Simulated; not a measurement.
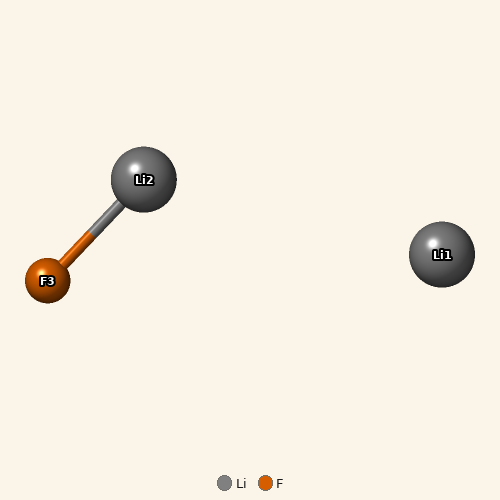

The system is Li + LiF, spin multiplicity 2; the picture shows the reference structure. The first coordinate is: distance Li1–Li2; the second: distance Li2–F3. Nothing is relaxed (the angle Li1–Li2–F3 is fixed at 120 degrees). The grid has 17 × 17 points. Points are written as (first, second). Energies are in kJ/mol, from the lowest grid point. The D4 coefficients can switch as the alkali atoms part, which puts small steps into the map. The calculation used an electronic-structure code, UKS PBE0-D4/def2-TZVPD.

Its coordinates:

```tsv
atom	x (Å)	y (Å)	z (Å)
Li	-3.4240	0.0000	0.0000
Li	0.0000	0.0000	0.0000
F	0.7790	1.3493	0.0000
```

Range: distance Li1–Li2 from 2.048 to 4.048 Å; distance Li2–F3 from 1.504 to 3.504 Å.

### Predict the map.

The lowest grid point is at (3.424 Å, 1.558 Å). The highest grid point, (2.048 Å, 3.504 Å), lies 384 kJ/mol above the lowest.

| distance Li2–F3 ↓, distance Li1–Li2 → | 2.048 | 2.182 | 2.378 | 2.607 | 2.860 | 3.134 | 3.424 | 3.729 | 4.048 |
| --- | --- | --- | --- | --- | --- | --- | --- | --- | --- |
| 3.343 | 369 | 344 | 320 | 303 | 296 | 294 | 287 | 294 | 303 |
| 3.031 | 332 | 307 | 283 | 267 | 259 | 256 | 248 | 254 | 263 |
| 2.733 | 285 | 262 | 238 | 222 | 214 | 211 | 203 | 208 | 216 |
| 2.451 | 232 | 209 | 186 | 171 | 163 | 160 | 158 | 158 | 164 |
| 2.187 | 174 | 153 | 131 | 116 | 108 | 105 | 105 | 108 | 113 |
| 1.945 | 119 | 98 | 77 | 63 | 55 | 52 | 52 | 55 | 59 |
| 1.731 | 76 | 56 | 36 | 23 | 16 | 13 | 12 | 14 | 18 |
| 1.558 | 61 | 42 | 24 | 11 | 4 | 1 | 0 | 2 | 5 |

The table holds every second grid line.

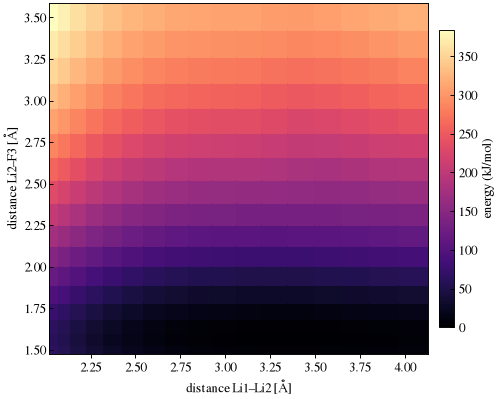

Drawn: one coloured cell a grid point.

Each point was launched as `dft run input.yaml --threads 1 --pin off --max-ram 2560MiB --backend cpu --events-out ev --progress --plain --runs-dir out`. The whole map (289 points run) took 25 min on 1 thread of Arm Neoverse N1, on a shared host.
